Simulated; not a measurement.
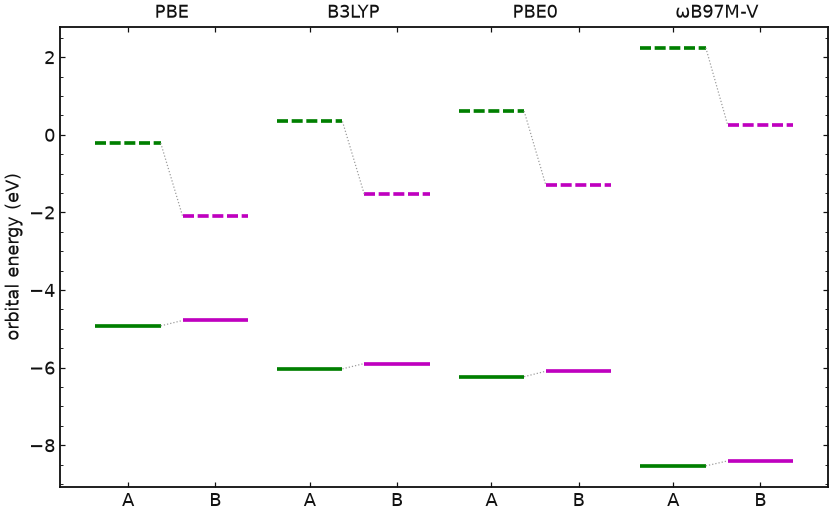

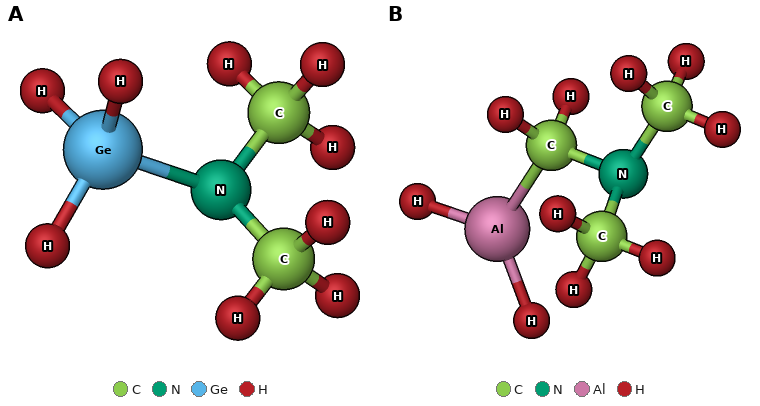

One change: A, C₂H₉GeN (SMILES C[N](C)[GeH3]), becomes B, C₃H₁₀AlN (SMILES CN(C)[CH2][AlH2]). GeH₃ on N is replaced by CH₄Al (bound through C). HOMO (solid) and LUMO (dashed) computed in def2-TZVPP at PBE0-D4/def2-TZVP geometries, both minima by their frequencies, gas phase. Empty levels above zero depend strongly on the basis.

Question: What does the change do to HOMO and LUMO?

Answer: PBE: the HOMO rises by 0.14 eV, the LUMO falls by 1.88 eV, and the separation goes from 4.71 to 2.69 eV. B3LYP: the HOMO rises by 0.14 eV, the LUMO falls by 1.87 eV, and the separation goes from 6.38 to 4.37 eV. PBE0: the HOMO rises by 0.14 eV, the LUMO falls by 1.92 eV, and the separation goes from 6.84 to 4.79 eV. ωB97M-V: the HOMO rises by 0.13 eV, the LUMO falls by 1.98 eV, and the separation goes from 10.77 to 8.66 eV.

Question: Do the functionals agree on the effect?

Answer: They agree on the direction for both levels; the HOMO shift lies between 0.13 and 0.14 eV and the LUMO shift between −1.98 and −1.87 eV, while the separations themselves differ by up to 6.1 eV between functionals.

Caveats: one conformer of each flexible molecule.
